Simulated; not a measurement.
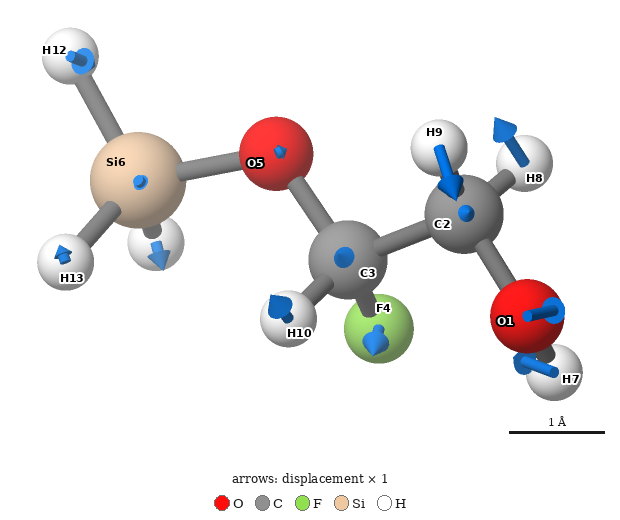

A relaxation of C2H7FO2Si. The starting structure is drawn; blue arrows show the displacements, at their true length. The two geometries are superimposed by the best rigid fit.

The picture is a ball-and-stick view, seen at a tilt.

The run prepares the start of a later molecular dynamics calculation, from a guessed geometry.

All numbers below come from RKS B3LYP-D4/STO-3G. Set-up: no spin polarisation; force threshold 0.02 eV/Å; at most 40 steps.

**Describe the change and its energy.**

The atom that moves furthest after the best rigid fit is an H atom (0.82 Å). Largest moves by element: H 0.82 Å, O 0.80 Å, F 0.48 Å, C 0.27 Å, Si 0.15 Å. Some distances before and after: C–F 1.292 → 1.441 Å, O–Si 1.635 → 1.732 Å, C–O 1.376 → 1.460 Å, C–C 1.521 → 1.602 Å. Among the angles between lasting bonds that change: C–O–H 108.6° → 97.2°, C–C–F 111.7° → 104.5°, C–O–Si 118.4° → 112.4°. Among other motions, groups turn about C–C by about 50°, C–O by about 50°. Over 15 accepted moves (16 points after the start) the energy falls by 31.4 kcal/mol. The largest force component goes from 5.8 to 0.015 eV/Å. The line search rejected the trial step at point 8 of the run, counted from 0. Cost: 43 s on 1 thread of Intel(R) Xeon(R) Platinum 8488C (Sapphire Rapids), on a shared host, peak memory 0.17 GiB.

Limits of the set-up: STO-3G is a minimal basis, so the numbers are rough.
